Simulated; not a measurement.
# V₂CO₂ MXene monolayer from above and from the side

V₂CO₂ MXene monolayer; a = 2.929 Å and b = 3.015 Å in the plane at 121.0°. Cell and atoms were relaxed with PBE+U with D4 dispersion.

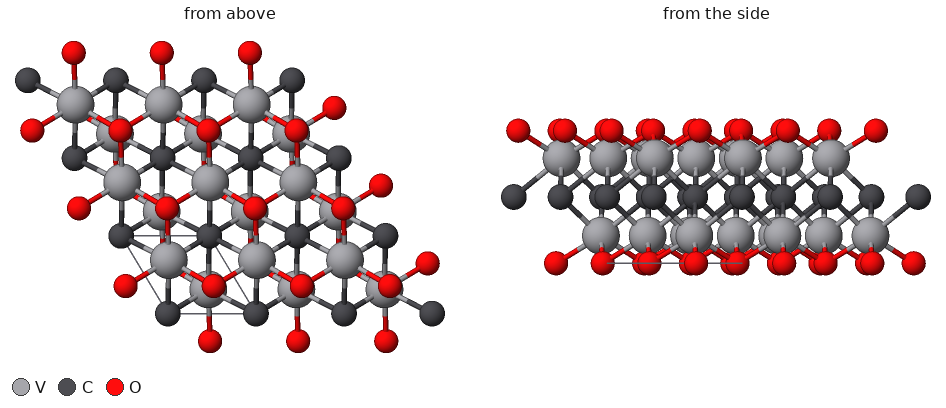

From bottom to top the planes hold O, V, C, V, O, and the layer measures 4.41 Å from the lowest to the highest nuclei. Each V has three O and three C neighbours, 1.91–2.20 Å away, at the corners of a distorted octahedron. Seen from above, the upper and lower neighbours of V show at different places, turned by about 60°, which tells the octahedron from a prism.

Measured cost: 41 min on 4 threads of Arm Neoverse N1, shared host (cell relaxation, PBE+U-D4, spin-polarised, V2CO2, 5 atoms, k-mesh 12×12×1, cutoff 420 eV).
